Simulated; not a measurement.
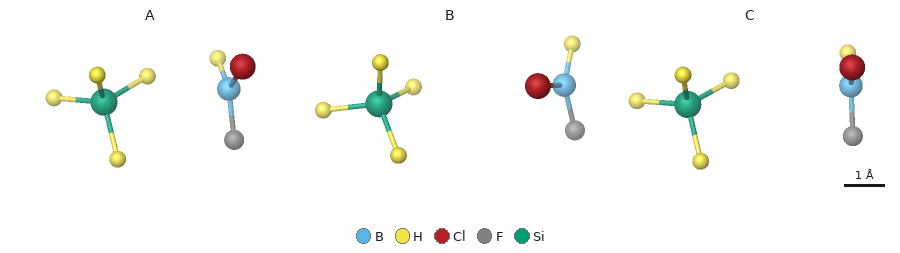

3 geometries from one relaxation of BSiH₅ClF, in shuffled order. Style: ball-and-stick. Shown from a free direction.

The run was meant to prepare an end point of a later path (reaction) calculation, from a guessed geometry; whether the relaxed structure still is that end point isn't judged here.

Level of theory: RHF/def2-SVP. (no spin polarisation; force threshold 0.03 eV/Å; at most 50 steps)

Q: Order the frames from highest to lowest energy.

A: A, C, B. They are steps 0, 5, 36, at +8.51 kcal/mol, +0.37 kcal/mol relative to the last. After 28 accepted moves (36 points after the start) the energy has fallen by 8.51 kcal/mol. The largest force component goes from 0.65 to 0.026 eV/Å. The line search rejected the trial steps at points 8, 9, 14, 16, 22, 25, 27, 32 of the run, counted from 0. The forces were under the threshold at step 10 (counted from 0), but the run went on from there. The atom that moves furthest after the best rigid fit is an H atom (1.42 Å). Largest moves by element: H 1.42 Å, F 1.13 Å, B 0.90 Å, Si 0.63 Å, Cl 0.51 Å. Near-neighbour distances that change, for instance: H–Si 1.469 → 1.483 Å, B–F 1.307 → 1.302 Å, B–H 1.185 → 1.189 Å. The run took 56 s on 1 thread of Arm Neoverse V2 (shared host), peak memory 0.16 GiB.

Limits of the set-up: Hartree-Fock leaves out electron correlation.
